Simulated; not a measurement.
**Run report: HN2Cl, molecular dynamics (part 2 of 5)**

Continued. System: HN2Cl (disordered cell, 12 atoms in the cell). Method: DFT PBE-D3(BJ), scalar-relativistic, plane waves, PAW, no spin polarisation; cutoff 420 eV, 1×1×1 k-mesh, Fermi–Dirac smearing of 0.02 eV. One setting was made poor on purpose. It belongs to a series of runs on one base structure; here: dynamics from the last frame of the run before.

Geometry of the input (Å; fractional positions):
```
6.8894  0.0000  0.0000
0.0000  6.8894  0.0000
0.0000  0.0000  6.8894
Cl 0.3626  0.7525  0.1854
H  0.2227  0.8751  0.2409
Cl 0.3166  0.2490  0.0977
H  0.1979  0.2929  -0.0461
Cl 0.0573  0.5434  0.5507
H  0.1499  0.6759  0.6479
N  0.4968  0.6227  0.7369
N  0.6233  0.5376  0.7088
N  0.7853  0.1834  0.0235
N  0.8434  0.1471  0.1654
N  0.6716  1.1085  0.5890
N  0.5452  1.0606  0.6725
```

## The program's output, continued
```
md step    47: t =   141.00 fs  T =  1848.7 K  F+E_penalty+E_count = -5592.58148432 eV  E_kin = 2.628556 eV  conserved = -5590.05066823 eV  (12 SCF iters, 5 dispersion substeps)
md step    48: t =   144.00 fs  T =  1138.7 K  F+E_penalty+E_count = -5591.28350519 eV  E_kin = 1.619142 eV  conserved = -5589.76685273 eV  (11 SCF iters, 5 dispersion substeps)
md step    49: t =   147.00 fs  T =  1576.4 K  F+E_penalty+E_count = -5592.03277557 eV  E_kin = 2.241472 eV  conserved = -5589.89829766 eV  (11 SCF iters, 5 dispersion substeps)
md step    50: t =   150.00 fs  T =  1396.4 K  F+E_penalty+E_count = -5592.23900567 eV  E_kin = 1.985532 eV  conserved = -5590.36545549 eV  (11 SCF iters, 5 dispersion substeps)
md step    51: t =   153.00 fs  T =  1187.2 K  F+E_penalty+E_count = -5591.63685663 eV  E_kin = 1.688025 eV  conserved = -5590.06526034 eV  (12 SCF iters, 5 dispersion substeps)
md step    52: t =   156.00 fs  T =  1640.3 K  F+E_penalty+E_count = -5591.89641071 eV  E_kin = 2.332325 eV  conserved = -5589.68559293 eV  (12 SCF iters, 5 dispersion substeps)
md step    53: t =   159.00 fs  T =   922.8 K  F+E_penalty+E_count = -5590.68008572 eV  E_kin = 1.312118 eV  conserved = -5589.49412745 eV  (11 SCF iters, 5 dispersion substeps)
md step    54: t =   162.00 fs  T =  1647.1 K  F+E_penalty+E_count = -5591.95942320 eV  E_kin = 2.341927 eV  conserved = -5589.74862919 eV  (11 SCF iters, 5 dispersion substeps)
md step    55: t =   165.00 fs  T =  1001.5 K  F+E_penalty+E_count = -5591.12145978 eV  E_kin = 1.424002 eV  conserved = -5589.83378035 eV  (12 SCF iters, 5 dispersion substeps)
md step    56: t =   168.00 fs  T =  1188.0 K  F+E_penalty+E_count = -5592.26265792 eV  E_kin = 1.689139 eV  conserved = -5590.71439189 eV  (11 SCF iters, 5 dispersion substeps)
md step    57: t =   171.00 fs  T =  1001.3 K  F+E_penalty+E_count = -5591.70439725 eV  E_kin = 1.423719 eV  conserved = -5590.42632677 eV  (11 SCF iters, 5 dispersion substeps)
md step    58: t =   174.00 fs  T =  1056.8 K  F+E_penalty+E_count = -5591.78772737 eV  E_kin = 1.502569 eV  conserved = -5590.43557904 eV  (11 SCF iters, 5 dispersion substeps)
md step    59: t =   177.00 fs  T =  1341.0 K  F+E_penalty+E_count = -5592.45376197 eV  E_kin = 1.906759 eV  conserved = -5590.70328627 eV  (11 SCF iters, 5 dispersion substeps)
md step    60: t =   180.00 fs  T =  1136.2 K  F+E_penalty+E_count = -5591.26971397 eV  E_kin = 1.615573 eV  conserved = -5589.81668396 eV  (11 SCF iters, 5 dispersion substeps)
md step    61: t =   183.00 fs  T =  1740.2 K  F+E_penalty+E_count = -5591.99193373 eV  E_kin = 2.474256 eV  conserved = -5589.68778014 eV  (12 SCF iters, 5 dispersion substeps)
md step    62: t =   186.00 fs  T =  1019.4 K  F+E_penalty+E_count = -5590.69747562 eV  E_kin = 1.449405 eV  conserved = -5589.42548224 eV  (11 SCF iters, 5 dispersion substeps)
md step    63: t =   189.00 fs  T =  1855.8 K  F+E_penalty+E_count = -5592.15179765 eV  E_kin = 2.638711 eV  conserved = -5589.69844064 eV  (11 SCF iters, 5 dispersion substeps)
md step    64: t =   192.00 fs  T =  1409.6 K  F+E_penalty+E_count = -5591.80532759 eV  E_kin = 2.004234 eV  conserved = -5589.99547108 eV  (11 SCF iters, 5 dispersion substeps)
md step    65: t =   195.00 fs  T =  1615.2 K  F+E_penalty+E_count = -5592.46050759 eV  E_kin = 2.296522 eV  conserved = -5590.36687614 eV  (11 SCF iters, 5 dispersion substeps)
md step    66: t =   198.00 fs  T =  1650.2 K  F+E_penalty+E_count = -5591.96186296 eV  E_kin = 2.346347 eV  conserved = -5589.82769107 eV  (11 SCF iters, 5 dispersion substeps)
md step    67: t =   201.00 fs  T =  1197.6 K  F+E_penalty+E_count = -5591.22909138 eV  E_kin = 1.702768 eV  conserved = -5589.74668050 eV  (11 SCF iters, 5 dispersion substeps)
automatic band count: iteration 1 solves 32 bands in place of 39: the levels show a gap, and the empty bands left out lie too high to hold charge; the band tabl
[...]
SCF iter   9: F=—  HF=-5570.939986 eV  |F-HF|=—  |Δ(HF+E_count)|=   9.18e-5  Δρ=5.50e-3  dr2=1.87e-1  ethr=7.25e-4  ⟨swp⟩=1.0  Hψ=37  notcnv=0  defer=2
SCF iter  10: F=—  HF=-5570.941268 eV  |F-HF|=—  |Δ(HF+E_count)|=   1.28e-3  Δρ=7.31e-3  dr2=3.13e-1  ethr=3.46e-4  ⟨swp⟩=2.0  Hψ=38  notcnv=0  defer=2
SCF iter  11: F=—  HF=-5570.940234 eV  |F-HF|=—  |Δ(HF+E_count)|=   1.03e-3  Δρ=7.22e-3  dr2=2.70e-1  ethr=3.46e-4  ⟨swp⟩=1.0  Hψ=37  notcnv=0  defer=2
SCF iter  12: F=—  HF=-5570.939097 eV  |F-HF|=—  |Δ(HF+E_count)|=   1.14e-3  Δρ=9.04e-4  dr2=3.47e-3  ethr=3.46e-4  ⟨swp⟩=1.0  Hψ=37  notcnv=0  defer=2
SCF iter  13: F=—  HF=-5570.938985 eV  |F-HF|=—  |Δ(HF+E_count)|=   1.12e-4  Δρ=1.68e-3  dr2=1.59e-2  ethr=6.42e-6  ⟨swp⟩=1.0  Hψ=37  notcnv=0  defer=2
SCF iter  14: F=—  HF=-5570.938941 eV  |F-HF|=—  |Δ(HF+E_count)|=   4.41e-5  Δρ=1.76e-4  dr2=9.22e-5  ethr=6.42e-6  ⟨swp⟩=1.0  Hψ=37  notcnv=0  defer=2
SCF iter  15: F=—  HF=-5570.938935 eV  |F-HF|=—  |Δ(HF+E_count)|=   5.16e-6  Δρ=1.02e-4  dr2=3.65e-5  ethr=1.71e-7  ⟨swp⟩=1.0  Hψ=37  notcnv=0  defer=2
SCF iter  16: F=—  HF=-5570.938937 eV  |F-HF|=—  |Δ(HF+E_count)|=   1.69e-6  Δρ=1.73e-4  dr2=1.70e-4  ethr=6.76e-8  ⟨swp⟩=2.0  Hψ=61  notcnv=0  defer=2  recentre
SCF iter  17: F=—  HF=-5570.938935 eV  |F-HF|=—  |Δ(HF+E_count)|=   1.89e-6  Δρ=4.34e-5  dr2=1.04e-5  ethr=6.76e-8  ⟨swp⟩=1.0  Hψ=37  notcnv=0  defer=2
SCF iter  18: F=—  HF=-5570.938944 eV  |F-HF|=—  |Δ(HF+E_count)|=   9.25e-6  Δρ=2.94e-5  dr2=5.12e-6  ethr=1.93e-8  ⟨swp⟩=1.0  Hψ=37  notcnv=0  defer=2
SCF iter  19: F=—  HF=-5570.938944 eV  |F-HF|=—  |Δ(HF+E_count)|=   3.46e-8  Δρ=1.18e-5  dr2=6.72e-7  ethr=9.48e-9  ⟨swp⟩=1.0  Hψ=37  notcnv=0  defer=2
SCF iter  20: F=—  HF=-5570.938944 eV  |F-HF|=—  |Δ(HF+E_count)|=   5.30e-9  Δρ=4.30e-6  dr2=7.56e-8  ethr=1.24e-9  ⟨swp⟩=1.0  Hψ=37  notcnv=0  defer=2
SCF iter  21: F=-5570.938944 eV  HF=-5570.938944 eV  |F-HF|=4.15e-9  |Δ(HF+E_count)|=   6.19e-9  Δρ=1.54e-6  dr2=1.00e-8  ethr=2.22e-11  ⟨swp⟩=4.0  Hψ=136  notcnv=0
SCF 201 converged in 21 iterations: F = -5570.938944 eV  dr2 = 1.00e-8
md step   200: t =   600.00 fs  T = 57364.5 K  F+E_penalty+E_count = -5570.93894445 eV  E_kin = 81.564317 eV  conserved = -890.97468281 eV  (21 SCF iters, 95 dispersion substeps)
```

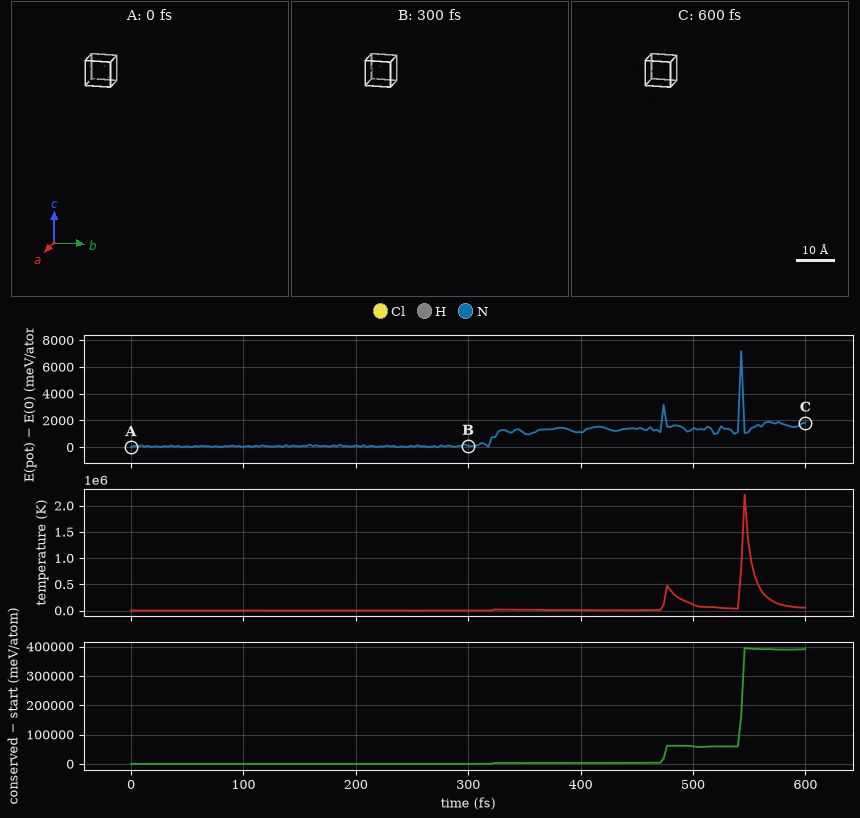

Frames of the molecular dynamics (ball-and-stick, simulation cell, seen slightly off an axis) above the curves, on which the letters mark them. The trajectory kept here has 201 frames over 600 fs. The temperature starts at 1500 K, ranges from 923 to 2209290 K and averages 119718 K over the second half. The potential energy ends 1831.0 meV/atom above its first value. The conserved quantity stays within 390000 meV/atom. With the common drift removed, the root-mean-square displacement is 17.98 Å, and H6 has moved furthest (54.93 Å).

```
NSCF: frozen V_eff on 1 k-points
the band table was solved once a step of the walk had ended and its energy, with any forces and stress, was formed, with the checks that follow a solve (206 applications of the Hamiltonian). They found nothing against the state; the energy, forces and stress were not computed again (output.eigenvalues in the input reference)
SCF converged after 21 iterations
Free energy (F): -5570.938944 eV
Harris-Foulkes:  -5570.938944 eV  (|F-HF|=4.15e-9)
Internal energy: -5570.891712 eV  (E = F + TS)
E sigma→0 (E₀):  -5570.915328 eV
Entropy (-TS):   -0.047232 eV (-3.936 meV/atom)
Fermi energy:    -1.679114 eV
--- Per-component energies (eV) ---
  E_band       = -510.481119
  E_kinetic    = 1267.008017
  E_local      = -3935.343060  (includes V_loc(G=0)·N_el)
  E_nonlocal   = 380.376483
  E_hartree    = 1355.609422
  E_xc         = -687.376741
  E_vxc        = -829.342259  (∫ρ·V_xc dr)
  E_paw        = -2740.102069  (= ΣΔE_a)
  E_vpaw       = -104.394365  (= ΣTr[D̂ρ^β])
  E_aug_tail   = -0.003371  (compensation charges beyond the density's cutoff)
  E_ewald      = -1210.454524
  E_disp       = -0.605869  (pairwise vdW)
  E_smearing   = -0.047232  (= −TS)
  E_closure    = 0.000000  (closes the sum)
  Σ components = -5570.938944   (vs F -5570.938944, Δ=0.00e0)
--- Forces (eV/Å), atoms counted from 1 ---
  atom   1  Cl     3.91769241    -0.85894719     0.77678813
  atom   2  H     -0.89785195    -0.05147782     0.71277663
  atom   3  Cl    -1.52552523     0.21536406    -0.06511424
  atom   4  H      0.16388296     0.15117260    -0.57976284
  atom   5  Cl     0.79275954    -0.94799260     0.15123165
  atom   6  H     16.45510589     3.00297179     7.54560106
  atom   7  N    -19.57598831    -2.08375872    -8.55907511
  atom   8  N     -4.40993172     6.71417978   -10.85691381
  atom   9  N      1.24824576     0.62026512    -0.61911069
  atom  10  N      3.87508085    -6.04559513    11.32362165
  atom  11  N      0.77210717    -1.06675824     0.39704224
  atom  12  N     -0.81565175     0.35063201    -0.22708224
  max |Σ_I F_I| component: 7.44e-5 eV/Å
--- Band table (eV) ---
  k-point 0: bands = ["-25.3561", "-21.0005", "-20.7579", "-18.7127", "-16.6773", "-14.7794", "-14.5840", "-13.6519", "-9.2038", "-9.0770", "-8.7180", "-8.3142", "-8.1852", "-7.1103", "-6.9190", "-6.7719", "-6.7010", "-6.6012", "-6.3342", "-4.7805", "-4.4363", "-4.4269", "-3.4142", "-2.8814", "-2.1844", "-1.9740", "-1.6983", "-1.6600", "-1.2890", "-1.1024", "-0.4688", "0.4609", "2.1274", "2.6706", "2.7173", "2.8988", "4.0411", "5.2146", "5.4165"]
--- MD trajectory: 200 steps, t = 0.0 → 600.0 fs ---
  final state: T = 57364.5 K   F+E_penalty+E_count = -5570.93894445 eV   E_kin = 81.564317 eV
  conserved energy: peak-to-peak 4.738e3 eV (3.948e2 eV/atom) over 600.0 fs
```

## Trajectory as extended XYZ (Å, eV, eV/Å), 60 of the 201 frames kept, from step=0 to step=200
```
12
Lattice="6.8894 0.0000 0.0000 0.0000 6.8894 0.0000 0.0000 0.0000 6.8894" Properties=species:S:1:pos:R:3:forces:R:3 step=0 time_fs=0.0 energy=-5592.91046 temperature=1500.0
Cl    2.4978    5.1846    1.2771   -0.8410   0.8449   0.5534
H     1.5341    6.0288    1.6595    0.9600  -0.7952  -0.3662
Cl    2.1814    1.7152    0.6732   -0.6291   0.2853  -0.8505
H     1.3637    2.0177   -0.3174    0.5476  -0.1231   0.6086
Cl    0.3947    3.7437    3.7942    0.1041   0.1330   0.1752
H     1.0329    4.6568    4.4635   -0.0477  -0.1962  -0.1429
N     3.4228    4.2903    5.0772   -4.3712   2.8864   0.9157
N     4.2941    3.7037    4.8829    4.2686  -2.8823  -0.8362
N     5.4103    1.2637    0.1618   -0.7633   0.5525  -1.9980
N     5.8108    1.0136    1.1393    0.8421  -0.6501   2.1062
N     4.6272    7.6372    4.0576    0.8045   0.2374  -0.5483
N     3.7564    7.3068    4.6331   -0.8745  -0.2925   0.3831
12
Lattice="6.8894 0.0000 0.0000 0.0000 6.8894 0.0000 0.0000 0.0000 6.8894" Properties=species:S:1:pos:R:3:forces:R:3 step=3 time_fs=9.0 energy=-5591.26565 temperature=1049.4
Cl    2.4347    5.1380    1.2309    0.5813  -0.7607  -0.1829
H     1.8074    6.1378    1.6565   -0.4865   0.8530   0.3528
Cl    2.1897    1.7382    0.6592   -1.5383   0.3728  -2.1026
H     1.3404    1.9008   -0.4384    1.4876  -0.2287   1.8466
Cl    0.4672    3.6471    3.7700    0.0499   0.5835   0.5294
H     0.5691    4.6946    4.5684   -0.0356  -0.6933  -0.5062
N     3.3614    4.4446    5.0912   10.7516  -7.9746  -1.9488
N     4.3811    3.6972    4.9107  -10.8116   7.9707   2.0748
N     5.4394    1.2467    0.2032    1.6302  -0.6330   4.6368
N     5.8039    1.1013    1.2740   -1.5528   0.5385  -4.5668
N     4.6226    7.6724    4.0645   -2.6027  -0.9866   1.5922
N     3.6989    7.3531    4.6246    2.5268   0.9584  -1.7252
12
Lattice="6.8894 0.0000 0.0000 0.0000 6.8894 0.0000 0.0000 0.0000 6.8894" Properties=species:S:1:pos:R:3:forces:R:3 step=7 time_fs=21.0 energy=-5592.16351 temperature=1168.4
Cl    2.3539    5.0805    1.1760    0.1191  -0.0424   0.1173
H     2.1731    6.2571    1.6425   -0.0298   0.1670   0.0773
Cl    2.1887    1.7721    0.6196    1.3541   0.1034   1.7566
H     1.4938    1.7638   -0.3857   -1.3808  -0.0302  -2.0246
Cl    0.5652    3.5322    3.7516   -0.4917   0.5401   0.5471
H    -0.0662    4.4320    4.4876    0.4617  -0.6715  -0.4909
N     3.4144    4.5475    5.0769    8.1595  -6.6499  -0.8039
N     4.3573    3.7915    4.9887   -8.1820   6.6420   0.8804
N     5.5007    1.2140    0.3060    1.1982  -0.0020   4.6197
N     5.7785    1.2206    1.4110   -1.1281  -0.0746  -4.6406
N     4.5991    7.7053    4.0874   -2.4510  -0.7937   1.3487
N     3.6331    7.4272    4.5901    2.3709   0.8120  -1.3871
12
Lattice="6.8894 0.0000 0.0000 0.0000 6.8894 0.0000 0.0000 0.0000 6.8894" Properties=species:S:1:pos:R:3:forces:R:3 step=10 time_fs=30.0 energy=-5591.89175 temperature=1239.7
Cl    2.2929    5.0447    1.1416    0.3180   1.3197   0.6648
H     2.4947    6.2746    1.6047   -0.2243  -1.1516  -0.4282
Cl    2.1951    1.7990    0.5946   -1.0042  -0.1327  -1.8151
H     1.4700    1.6706   -0.5557    0.9764   0.1401   1.4984
Cl    0.6298    3.4542    3.7476   -0.1238  -0.0125   0.1210
H    -0.3992    4.0258    4.2847    0.0617  -0.1599   0.0136
N     3.5150    4.5639    5.0650  -16.9609  14.1491   0.2526
N     4.2771    3.9229    5.0523   16.9911 -14.1310  -0.2643
N     5.5570    1.1908    0.4201   -0.5411  -0.3704  -3.1507
N     5.7534    1.3038    1.4760    0.5883   0.3112   3.0776
N     4.5643    7.7203    4.1170    2.3753   0.4780  -0.9385
N     3.5959    7.4935    4.5491   -2.4565  -0.4401   0.9687
12
Lattice="6.8894 0.0000 0.0000 0.0000 6.8894 0.0000 0.0000 0.0000 6.8894" Properties=species:S:1:pos:R:3:forces:R:3 step=14 time_fs=42.0 energy=-5591.66132 temperature=1160.6
Cl    2.2185    5.0160    1.1081    0.1662   0.2240   0.2690
H     2.8559    6.0716    1.4691   -0.0701   0.0497  -0.0054
Cl    2.1965    1.8377    0.5453   -1.3860  -0.7754  -2.7705
H     1.5451    1.4962   -0.6859    1.3468   0.6583   2.4499
Cl    0.7009    3.3543    3.7510   -0.8543  -0.0419   0.2350
H    -0.6065    3.3166    3.9380    0.8021  -0.0627  -0.0280
N     3.5360    4.6664    5.0610  -17.1687  14.8041  -1.5090
N     4.2853    4.0170    5.1262   17.2249 -14.8831   1.4165
N     5.6276    1.1598    0.5486   -0.4956  -1.3701  -5.4327
N     5.7288    1.4101    1.5799    0.5185   1.3466   5.3115
N     4.5346    7.7396    4.1567    3.3727   0.4682  -0.9847
N     3.5226    7.5862    4.4963   -3.4566  -0.4177   1.0485
12
Lattice="6.8894 0.0000 0.0000 0.0000 6.8894 0.0000 0.0000 0.0000 6.8894" Properties=species:S:1:pos:R:3:forces:R:3 step=17 time_fs=51.0 energy=-5592.21354 temperature=1257.5
Cl    2.1693    5.0027    1.0902    0.0468   0.1964   0.2451
H     3.0525    5.8941    1.3525    0.0309   0.1677   0.0251
Cl    2.1883    1.8592    0.4850    1.8592   1.6471   4.0933
H     1.7472    1.4490   -0.5159   -1.8978  -1.8584  -4.3871
Cl    0.7356    3.2799    3.7598   -0.7130  -0.3193   0.0770
H    -0.4548    2.7250    3.6487    0.6984   0.2574   0.0961
N     3.4715    4.8073    5.0422    7.7372  -6.8562   1.2785
N     4.3745    4.0187    5.1942   -7.6960   6.7065  -1.3188
N     5.6811    1.1277    0.6252    0.0284   0.2771   0.9638
N     5.7114    1.4968    1.6697   -0.0369  -0.2987  -1.1244
N     4.5245    7.7526    4.1920   -1.0910  -0.0870   0.3864
N     3.4500    7.6608    4.4547    1.0338   0.1673  -0.3348
12
Lattice="6.8894 0.0000 0.0000 0.0000 6.8894 0.0000 0.0000 0.0000 6.8894" Properties=species:S:1:pos:R:3:forces:R:3 step=20 time_fs=60.0 energy=-5592.31323 temperature=1663.0
Cl    2.1230    4.9974    1.0792    0.9710   0.9015   0.4213
H     3.2283    5.7159    1.2219   -0.9258  -0.4957  -0.1095
Cl    2.1890    1.8861    0.4412   -0.8403  -1.4899  -2.5857
H     1.7787    1.2278   -0.7522    0.8289   1.2540   2.3208
Cl    0.7564    3.1979    3.7701   -0.3199  -0.4162   0.0280
H    -0.0649    2.2435    3.4043    0.3112   0.4431   0.1680
N     3.4967    4.8652    5.0283    6.7724  -6.0381   1.7088
N     4.3763    4.0956    5.2546   -6.7264   5.8758  -1.7387
N     5.7387    1.0906    0.7151   -0.2474   1.9527   4.0985
N     5.6896    1.5871    1.7376    0.1898  -2.0424  -4.3091
N     4.4999    7.7622    4.2408   -2.7910  -0.0306   0.4868
N     3.3886    7.7429    4.4022    2.7775   0.0859  -0.4890
12
Lattice="6.8894 0.0000 0.0000 0.0000 6.8894 0.0000 0.0000 0.0000 6.8894" Properties=species:S:1:pos:R:3:forces:R:3 step=24 time_fs=72.0 energy=-5592.70628 temperature=1410.3
Cl    2.0731    5.0067    1.0758   -0.2336   0.2177   0.3364
H     3.2794    5.4303    1.0355    0.2399   0.1397   0.0179
Cl    2.1801    1.9088    0.3558   -0.3653  -1.9722  -2.4366
H     1.9844    1.0204   -0.7481    0.3679   1.7600   2.2520
Cl    0.7713    3.0729    3.7839   -0.0629  -0.8046  -0.2546
H     0.6820    1.8907    3.1950    0.0971   0.8997   0.4375
N     3.5654    4.9023    5.0253   -3.0101   2.4891  -1.1615
N     4.3479    4.2249    5.3163    3.0611  -2.6411   1.1112
N     5.8098    1.0513    0.8638   -0.4797   1.8123   2.6702
N     5.6601    1.6897    1.7811    0.3003  -1.9093  -2.9046
N     4.4425    7.7766    4.3153   -1.6436   0.1667   0.0290
N     3.3311    7.8555    4.3225    1.7289  -0.1581  -0.0969
```

The PBE-D3(BJ) dynamics run behind this (12 atoms in its input) took 8.9 min on one thread of Arm Neoverse V1. The command was `dft run input.yaml --threads 1 --pin off --max-ram 3072MiB --backend cpu --events-out ev --progress --plain --runs-dir out`. The host was shared with other jobs. The program was a development build.
